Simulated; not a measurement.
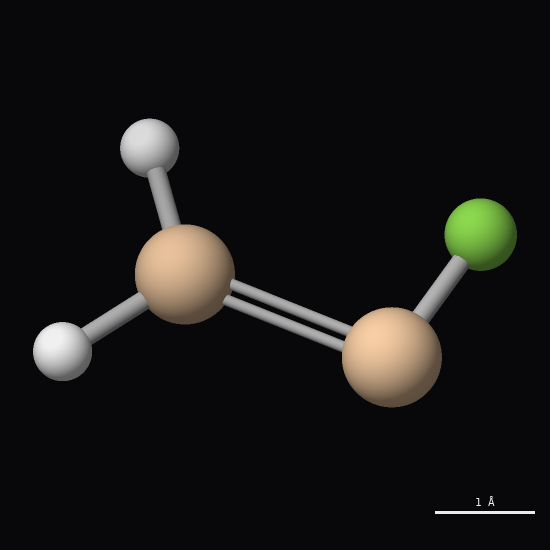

Ball-and-stick drawing of a structure. Colours: fluorine green, silicon light orange, hydrogen white.

State: neutral, doublet. Computed geometry: PBE0-D4/def2-TZVP optimisation. No frequency run is at hand to confirm it as a minimum.

What is the molecular formula?

FH₂Si₂, 5 atoms: 1 fluorine, 2 hydrogen and 2 silicon.

How many atoms are distinct by symmetry?

5: 1 F, 1 Si, 1 Si, 1 H, 1 H.

More results for the same structure follow; atom numbers are the same in all pictures, views and colours differ.

### Electronic properties

No frequency run is at hand to confirm it as a minimum. Properties computed with UHF-CCSD(T), frozen core/def2-TZVPP.

What does the calculation give?

- ⟨S²⟩ of the determinant: 0.835
- T1 diagnostic: 0.033

### Charges

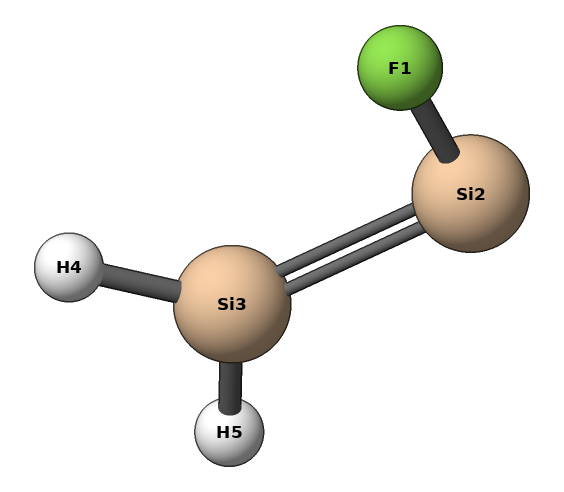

The questions are on Mulliken charges. No frequency run is at hand to confirm it as a minimum. Level of theory: UKS PBE0-D4/def2-TZVP.

Give the Mulliken charges atom by atom.

```json
{"atom": "F1", "value (e)": "−0.29"}
{"atom": "Si2", "value (e)": "0.28"}
{"atom": "Si3", "value (e)": "−0.01"}
{"atom": "H4", "value (e)": "0.02"}
{"atom": "H5", "value (e)": "0.01"}
```

### Dipole moment

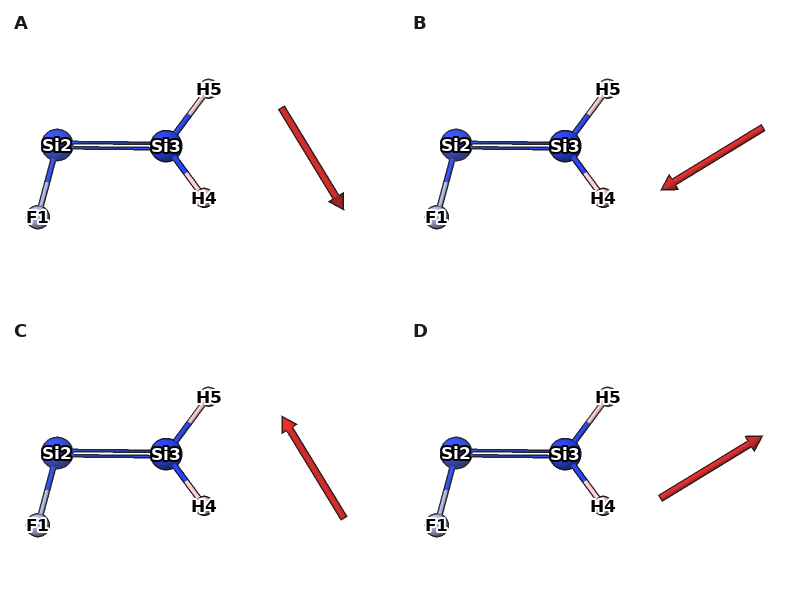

The same molecule four times, each with an arrow. No frequency run is at hand to confirm it as a minimum. Properties computed with UKS PBE0-D4/def2-TZVP.

Which arrow points along the dipole moment, from the negative to the positive end?

D. The dipole moment is 1.27 D; it points from the side of F1 to the side of H5 (the outermost atoms at the two ends).

Mulliken values depend strongly on the basis set and can even reverse the polarity of a bond.

Wall times with 5 atoms in the input: PBE0-D4/def2-TZVP relaxation, 29 s; CCSD(T)/def2-TZVPP, 42 s. They ran on 2 threads of Arm Neoverse V2. Launch command: `dft run in.yaml --threads 2 --pin off --events-out ev --progress --plain --max-ram 4352MiB`. Each time covers all that its run computed. The hosts were shared, so the times are rough. The program was a development build.
